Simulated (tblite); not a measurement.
Run report: C₇H₁₄OSi, geometry relaxation (part 1 of 4)

- system: C₇H₁₄OSi
- method: GFN2-xTB geometry optimisation, gas phase (tblite 0.8.0)

It belongs to a series of runs on one base structure; here: H2 added to a C-C multiple bond.

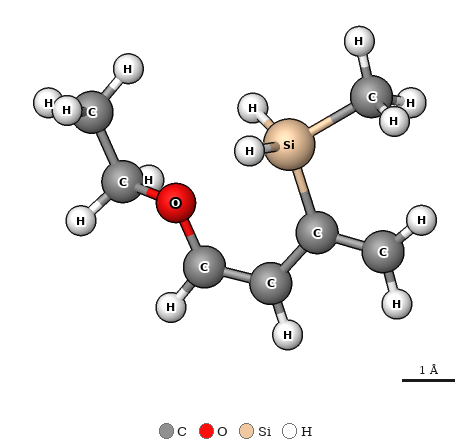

Figure 1. The structure as given in the input (ball-and-stick view, seen at a tilt). Bond lengths as drawn: C–C 1.34 to 1.50 Å, C–H 1.05 to 1.12 Å, C–O 1.39 to 1.44 Å, C–Si 1.85 to 1.87 Å and H–Si 1.46 Å.

### Input
```
{"job": {"kind": "relax", "xc": "GFN2-xTB", "basis": "xTB"}, "charge": 0, "multiplicity": 1}
C      2.315900    -1.933700    -0.284600
C      1.157500    -1.291400    -0.087400
C     -0.068000    -2.041800    -0.280200
C     -1.251900    -1.446600    -0.101000
O     -1.380400    -0.126200     0.315500
C     -2.547500     0.508800    -0.247800
C     -2.698900     1.940600     0.171000
Si     1.195300     0.477500     0.457200
C      2.968900     1.022900     0.212800
H      3.269200    -1.509800    -0.165800
H      2.242700    -2.972300    -0.596400
H     -0.077500    -3.076300    -0.592300
H     -2.159200    -2.059100    -0.252000
H     -3.441900    -0.045400     0.081600
H     -2.422900     0.437800    -1.362500
H     -1.888500     2.603500    -0.147900
H     -3.671700     2.310600    -0.239900
H     -2.786200     2.071500     1.278600
H      0.888800     0.515500     1.881900
H      0.339700     1.328500    -0.361900
H      3.577200     0.452200     0.942400
H      3.370400     0.747800    -0.790900
H      3.064300     2.112100     0.452600
```

The first line tells a small driver script what to run in tblite; the rest is the geometry in Å.

Machine: 1 CPU thread, shared host.

Command:
```bash
OMP_NUM_THREADS=1 python <driver script> task.json out
```

### Output
```
step      E/eV     max force
  0    -757.60405    1.668
  1    -757.77261    1.028
  2    -757.83016    0.675
  3    -757.87394    0.495
  4    -757.91661    0.448
  5    -757.93601    0.308
  6    -757.94786    0.321
  7    -757.95704    0.252
  8    -757.96640    0.298
  9    -757.97697    0.248
 10    -757.98549    0.166
 11    -757.99096    0.173
 12    -757.99633    0.171
 13    -758.00228    0.197
 14    -758.00776    0.148
 15    -758.01169    0.141
 16    -758.01481    0.148
 17    -758.01797    0.129
 18    -758.02108    0.112
 19    -758.02385    0.107
 20    -758.02638    0.137
 21    -758.02914    0.138
 22    -758.03241    0.142
 23    -758.03578    0.122
 24    -758.03856    0.114
 25    -758.04091    0.110
 26    -758.04328    0.110
 27    -758.04560    0.135
 28    -758.04760    0.133
 29    -758.04932    0.109
 30    -758.05102    0.106
 31    -758.05284    0.103
 32    -758.05459    0.086
 33    -758.05616    0.090
 34    -758.05774    0.118
 35    -758.05957    0.118
 36    -758.06154    0.100
 37    -758.06333    0.107
 38    -758.06483    0.107
 39    -758.06631    0.091
 40    -758.06803    0.112
 41    -758.06992    0.101
 42    -758.07156    0.073
 43    -758.07269    0.069
 44    -758.07340    0.056
 45    -758.07388    0.041
 46    -758.07430    0.062
 47    -758.07478    0.067
 48    -758.07528    0.057
 49    -758.07569    0.051
 50    -758.07596    0.033
 51    -758.07615    0.032
 52    -758.07632    0.028
 53    -758.07646    0.023
 54    -758.07658    0.023
 55    -758.07668    0.025
 56    -758.07682    0.032
 57    -758.07701    0.036
 58    -758.07723    0.035
 59    -758.07744    0.035
 60    -758.07765    0.035
 61    -758.07787    0.034
 62    -758.07812    0.038
 63    -758.07833    0.034
 64    -758.07848    0.024
 65    -758.07858    0.020
 66    -758.07866    0.021
 67    -758.07875    0.028
 68    -758.07885    0.035
 69    -758.07894    0.028
 70    -758.07902    0.019
 71    -758.07907    0.018
 72    -758.07914    0.024
 73    -758.07922    0.030
 74    -758.07931    0.023
 75    -758.07939    0.025
 76    -758.07948    0.023
 77    -758.07959    0.033
 78    -758.07976    0.042
 79    -758.07995    0.034
 80    -758.08010    0.031
 81    -758.08022    0.033
 82    -758.08034    0.036
 83    -758.08052    0.035
 84    -758.08072    0.031
 85    -758.08089    0.026
 86    -758.08103    0.028
 87    -758.08118    0.036
 88    -758.08135    0.038
 89    -758.08150    0.026
 90    -758.08163    0.028
 91    -758.08176    0.029
 92    -758.08193    0.036
 93    -758.08214    0.040
 94    -758.08232    0.027
 95    -758.08242    0.024
 96    -758.08251    0.030
 97    -758.08261    0.029
 98    -758.08273    0.023
 99    -758.08282    0.018
100    -758.08287    0.017
101    -758.08292    0.014
102    -758.08297    0.014
103    -758.08303    0.014
104    -758.08310    0.018
105    -758.08317    0.021
106    -758.08325    0.022
107    -758.08330    0.019
108    -758.08335    0.016
109    -758.08340    0.016
110    -758.08346    0.019
111    -758.08351    0.020
112    -758.08356    0.019
113    -758.08361    0.017
114    -758.08369    0.016
115    -758.08378    0.019
116    -758.08387    0.020
117    -758.08393    0.018
118    -758.08399    0.018
119    -758.08407    0.019
120    -758.08415    0.019
121    -758.08422    0.018
122    -758.08428    0.015
123    -758.08434    0.016
124    -758.08440    0.021
125    -758.08446    0.017
126    -758.08451    0.015
127    -758.08456    0.013
128    -758.08461    0.017
129    -758.08466    0.017
130    -758.08471    0.012
131    -758.08475    0.012
132    -758.08477    0.012
133    -758.08479    0.010
134    -758.08480    0.007
```

### Trajectory as extended XYZ (Å, eV, eV/Å), 36 of the 135 frames kept, from step=0 to step=134
```
23
Properties=species:S:1:pos:R:3:forces:R:3 step=0 energy=-757.60405
C     2.3159   -1.9337   -0.2846   -1.1540  -0.9300  -0.2860
C     1.1575   -1.2914   -0.0874    0.4570  -1.1090  -0.3210
C    -0.0680   -2.0418   -0.2802   -0.3810   1.0040   0.2020
C    -1.2519   -1.4466   -0.1010   -0.2520   0.0280   0.1880
O    -1.3804   -0.1262    0.3155   -0.8130  -1.0230  -0.3960
C    -2.5475    0.5088   -0.2478    0.6990  -0.6840  -0.4130
C    -2.6989    1.9406    0.1710   -0.8080   1.1890   0.8450
Si    1.1953    0.4775    0.4572   -0.7820   0.5200   0.0160
C     2.9689    1.0229    0.2128    1.0040   0.1740   0.2180
H     3.2692   -1.5098   -0.1658    0.7060   0.2750   0.0500
H     2.2427   -2.9723   -0.5964    0.4290   0.0570   0.0580
H    -0.0775   -3.0763   -0.5923    0.2620   0.0600   0.0870
H    -2.1592   -2.0591   -0.2520    0.1710   0.7390   0.1270
H    -3.4419   -0.0454    0.0816    0.1450  -0.0590  -0.2240
H    -2.4229    0.4378   -1.3625   -0.3780   0.1050   0.6510
H    -1.8885    2.6035   -0.1479   -0.1880  -0.3630  -0.1120
H    -3.6717    2.3106   -0.2399    0.8470  -0.1900   0.1470
H    -2.7862    2.0715    1.2786    0.1860  -0.4050  -0.7960
H     0.8888    0.5155    1.8819   -0.1270   0.1160   0.1700
H     0.3397    1.3285   -0.3619    0.1790   0.2600  -0.1190
H     3.5772    0.4522    0.9424   -0.1050   0.5960  -0.3550
H     3.3704    0.7478   -0.7909   -0.3220   0.7090   0.7790
H     3.0643    2.1121    0.4526    0.2240  -1.0690  -0.5150
23
Properties=species:S:1:pos:R:3:forces:R:3 step=4 energy=-757.91661
C     2.3105   -1.9766   -0.2987   -0.0390  -0.1470  -0.0450
C     1.1684   -1.3178   -0.0959    0.0190   0.0500  -0.0120
C    -0.0840   -2.0121   -0.2781    0.1540   0.0370   0.0360
C    -1.2724   -1.4509   -0.0922   -0.0470   0.1180   0.0060
O    -1.4240   -0.1642    0.3165    0.1590   0.2990   0.2930
C    -2.5406    0.5009   -0.2446   -0.1120  -0.1520  -0.0960
C    -2.7059    1.9493    0.1875   -0.0220  -0.0690   0.0560
Si    1.1692    0.4883    0.4544   -0.0780  -0.0860   0.0210
C     2.9762    1.0137    0.2336   -0.0640   0.0160   0.0890
H     3.2743   -1.5156   -0.1708   -0.0530  -0.1330  -0.0660
H     2.2851   -3.0119   -0.6035    0.1930  -0.0780   0.0080
H    -0.0572   -3.0484   -0.5754    0.0330  -0.1170   0.0080
H    -2.1780   -2.0134   -0.2475   -0.3570  -0.0740  -0.0690
H    -3.4340   -0.0525    0.0556   -0.2980  -0.1230  -0.0220
H    -2.4545    0.4507   -1.3365   -0.0600   0.0720  -0.1300
H    -1.8989    2.5808   -0.1581    0.1880  -0.0330  -0.0660
H    -3.6369    2.3115   -0.2420   -0.0020   0.0340  -0.0230
H    -2.7742    2.0408    1.2645    0.0640  -0.1070   0.1340
H     0.8723    0.5296    1.8949   -0.1240   0.0950  -0.0990
H     0.3497    1.3649   -0.3824    0.1400   0.1120  -0.0430
H     3.5980    0.4866    0.9407    0.2100  -0.0260   0.1580
H     3.3565    0.8057   -0.7552    0.0230   0.0070  -0.2020
H     3.0956    2.0675    0.4164    0.0710   0.3050   0.0610
23
Properties=species:S:1:pos:R:3:forces:R:3 step=8 energy=-757.96640
C     2.3078   -2.0034   -0.3075   -0.0380   0.0820   0.0230
C     1.1737   -1.3253   -0.1013   -0.0410  -0.0550   0.0050
C    -0.0914   -2.0045   -0.2728   -0.0060  -0.1100   0.0020
C    -1.2839   -1.4418   -0.0845   -0.0840  -0.0070   0.0520
O    -1.4341   -0.1502    0.3411   -0.1840  -0.1280  -0.1960
C    -2.5590    0.4876   -0.2460   -0.0990   0.0870   0.0060
C    -2.7039    1.9398    0.1940    0.0240  -0.0750  -0.0300
Si    1.1639    0.4867    0.4526    0.2710   0.0340  -0.0610
C     2.9844    1.0230    0.2486    0.0340   0.0790  -0.0170
H     3.2689   -1.5397   -0.1841    0.0460  -0.0190  -0.0350
H     2.3242   -3.0414   -0.6053   -0.0720  -0.0290   0.0160
H    -0.0481   -3.0474   -0.5665   -0.1060   0.0630   0.0200
H    -2.2145   -1.9927   -0.2520    0.1890   0.1290   0.0340
H    -3.4678   -0.0710    0.0401    0.0730   0.0470  -0.0520
H    -2.4711    0.4612   -1.3445    0.0230  -0.0690   0.0870
H    -1.8806    2.5562   -0.1644    0.0020  -0.1680   0.0870
H    -3.6260    2.3190   -0.2421    0.0010   0.0530   0.0860
H    -2.7591    2.0135    1.2770    0.0370  -0.0200  -0.0450
H     0.8424    0.5502    1.8840   -0.1190   0.0530  -0.0670
H     0.3792    1.3929   -0.3956    0.1230  -0.0130  -0.0090
H     3.6290    0.5017    0.9539   -0.0210   0.0890  -0.0910
H     3.3493    0.8250   -0.7582   -0.0110  -0.0270   0.1010
H     3.1120    2.0877    0.4166   -0.0400   0.0040   0.0850
23
Properties=species:S:1:pos:R:3:forces:R:3 step=11 energy=-757.99096
C     2.3030   -2.0129   -0.3108    0.0300  -0.0010   0.0030
C     1.1691   -1.3335   -0.1027    0.0750   0.0470   0.0490
C    -0.1018   -2.0079   -0.2652    0.0910   0.0550   0.0260
C    -1.2907   -1.4366   -0.0752    0.0220  -0.0180  -0.0620
O    -1.4561   -0.1485    0.3345    0.0620   0.0230   0.0000
C    -2.5822    0.4832   -0.2511    0.0190  -0.0210  -0.0260
C    -2.7045    1.9293    0.1975   -0.0070  -0.0480   0.0040
Si    1.1929    0.4881    0.4452   -0.0440  -0.0650   0.0080
C     3.0016    1.0452    0.2543   -0.0870  -0.0580   0.0300
H     3.2713   -1.5582   -0.1983   -0.0120   0.0540  -0.0150
H     2.3340   -3.0547   -0.6011   -0.1710   0.0090   0.0220
H    -0.0608   -3.0487   -0.5611   -0.1240   0.0290   0.0340
H    -2.2170   -1.9721   -0.2525   -0.0570  -0.1330  -0.0120
H    -3.4892   -0.0783    0.0268    0.0180   0.0410  -0.0330
H    -2.4761    0.4571   -1.3451   -0.0630  -0.0420  -0.0200
H    -1.8624    2.5177   -0.1559    0.0160  -0.0570   0.0280
H    -3.6208    2.3315   -0.2279    0.0100   0.0800   0.0700
H    -2.7443    1.9945    1.2802   -0.0090  -0.0180   0.0130
H     0.8062    0.5710    1.8613   -0.0340   0.0280  -0.0790
H     0.4190    1.4039   -0.4028    0.0630  -0.0400  -0.0500
H     3.6460    0.5202    0.9511    0.0740   0.0570   0.0060
H     3.3456    0.8270   -0.7526    0.1090   0.1230   0.0280
H     3.1124    2.1096    0.4346    0.0190  -0.0420  -0.0260
23
Properties=species:S:1:pos:R:3:forces:R:3 step=15 energy=-758.01169
C     2.3044   -2.0214   -0.3124   -0.0410  -0.0010   0.0140
C     1.1770   -1.3360   -0.0947   -0.0730  -0.0270  -0.0130
C    -0.1004   -2.0010   -0.2525   -0.0730  -0.0310  -0.0060
C    -1.2945   -1.4349   -0.0797   -0.0150   0.0190   0.0040
O    -1.4661   -0.1469    0.3240   -0.0260  -0.0030  -0.0330
C    -2.5979    0.4751   -0.2606   -0.0170   0.0070  -0.0130
C    -2.7051    1.9144    0.2038    0.0400   0.0510   0.0330
Si    1.2075    0.4811    0.4384   -0.0210   0.0720  -0.0190
C     3.0094    1.0549    0.2654    0.1150   0.0060  -0.0030
H     3.2731   -1.5639   -0.2156    0.0010  -0.0280  -0.0170
H     2.3024   -3.0655   -0.5923   -0.0340   0.0020   0.0020
H    -0.0969   -3.0422   -0.5466    0.0790  -0.0290   0.0270
H    -2.2213   -1.9809   -0.2547    0.0990  -0.0390  -0.0020
H    -3.5073   -0.0800    0.0094   -0.0170  -0.0600   0.0520
H    -2.4956    0.4441   -1.3539   -0.0330   0.0250  -0.0510
H    -1.8409    2.4708   -0.1417    0.0260   0.0770  -0.0040
H    -3.6114    2.3609   -0.1985    0.0440  -0.0050  -0.0040
H    -2.7330    1.9692    1.2873   -0.0110  -0.0620   0.0400
H     0.7631    0.5972    1.8268   -0.0140   0.0110   0.0710
H     0.4691    1.4040   -0.4259   -0.0480  -0.0170  -0.1320
H     3.6783    0.5495    0.9520    0.0200  -0.0360   0.0720
H     3.3678    0.8591   -0.7407    0.0570   0.0540  -0.0290
H     3.1134    2.1194    0.4459   -0.0590   0.0140   0.0130
23
Properties=species:S:1:pos:R:3:forces:R:3 step=19 energy=-758.02385
C     2.2945   -2.0246   -0.3099   -0.0370   0.0000  -0.0110
C     1.1696   -1.3353   -0.0907    0.0290   0.0710   0.0030
C    -0.1060   -2.0028   -0.2462    0.0640   0.0050   0.0120
C    -1.2981   -1.4332   -0.0833    0.0050  -0.0570  -0.0040
O    -1.4749   -0.1450    0.3090    0.0080  -0.0150  -0.0440
C    -2.6107    0.4738   -0.2695   -0.0100   0.0140   0.0080
C    -2.6968    1.9124    0.2125   -0.0080  -0.0430  -0.0180
Si    1.2126    0.4900    0.4306    0.0430   0.0010  -0.0290
C     3.0293    1.0590    0.2717   -0.0890   0.0210   0.0100
H     3.2695   -1.5737   -0.2287   -0.0620  -0.0520  -0.0010
H     2.2732   -3.0695   -0.5864    0.0290  -0.0040   0.0030
H    -0.0999   -3.0467   -0.5315    0.0700  -0.0120   0.0330
H    -2.2079   -2.0001   -0.2572   -0.0880   0.0060  -0.0050
H    -3.5159   -0.0896    0.0114    0.0330   0.0530   0.0040
H    -2.5168    0.4432   -1.3665   -0.0470   0.0460   0.0500
H    -1.8254    2.4636   -0.1312   -0.0280   0.0050   0.0670
H    -3.5961    2.3776   -0.1823    0.0100   0.0030  -0.0080
H    -2.7288    1.9423    1.2986    0.0340  -0.0110  -0.0310
H     0.7401    0.6143    1.8183    0.0560   0.0240  -0.0880
H     0.4853    1.3958   -0.4708    0.0060  -0.0630  -0.0380
H     3.6991    0.5591    0.9664   -0.0590   0.0240  -0.0400
H     3.3977    0.8901   -0.7378    0.0250  -0.0230   0.0650
H     3.1017    2.1261    0.4564    0.0170   0.0030   0.0630
23
Properties=species:S:1:pos:R:3:forces:R:3 step=23 energy=-758.03578
C     2.2758   -2.0320   -0.3117    0.0790  -0.0280  -0.0170
C     1.1652   -1.3242   -0.0885   -0.0110  -0.1170  -0.0320
C    -0.1044   -2.0037   -0.2349   -0.0760  -0.0090   0.0030
C    -1.3046   -1.4455   -0.0891   -0.0340   0.0200  -0.0470
O    -1.4819   -0.1497    0.2794    0.0610  -0.0100  -0.0090
C    -2.6252    0.4732   -0.2770    0.0610  -0.0270   0.0020
C    -2.6900    1.9034    0.2214   -0.0090   0.0550   0.0500
Si    1.2256    0.5015    0.4094   -0.0880  -0.0420  -0.0740
C     3.0359    1.0749    0.2821    0.0470   0.0430   0.0100
H     3.2547   -1.5987   -0.2440    0.1040   0.0600   0.0200
H     2.2497   -3.0785   -0.5790   -0.0380  -0.0220   0.0000
H    -0.0791   -3.0528   -0.5024    0.0320   0.0160   0.0430
H    -2.2154   -2.0149   -0.2605   -0.0110   0.0170   0.0100
H    -3.5238   -0.0881    0.0160   -0.0560   0.0170   0.0260
H    -2.5552    0.4564   -1.3723   -0.0050   0.0020  -0.0670
H    -1.8120    2.4538   -0.1014    0.0410  -0.0250  -0.0100
H    -3.5765    2.3968   -0.1659   -0.0380  -0.0240   0.0150
H    -2.7143    1.9072    1.3059   -0.0320   0.0370   0.0570
H     0.7281    0.6441    1.7832    0.0370   0.0440  -0.0350
H     0.5080    1.3699   -0.5345   -0.0030  -0.0220  -0.0230
H     3.7051    0.5762    0.9752   -0.0600  -0.0370   0.0680
H     3.4353    0.9193   -0.7164   -0.0360   0.0110  -0.0100
H     3.0942    2.1383    0.4882    0.0340   0.0410   0.0210
```

The GFN2-xTB geometry optimisation behind this (23 atoms in its input) needed 1.1 s of wall time on one thread of Arm Neoverse V2, with a peak memory of 0.18 GiB. The machine was shared, so the time is rough.
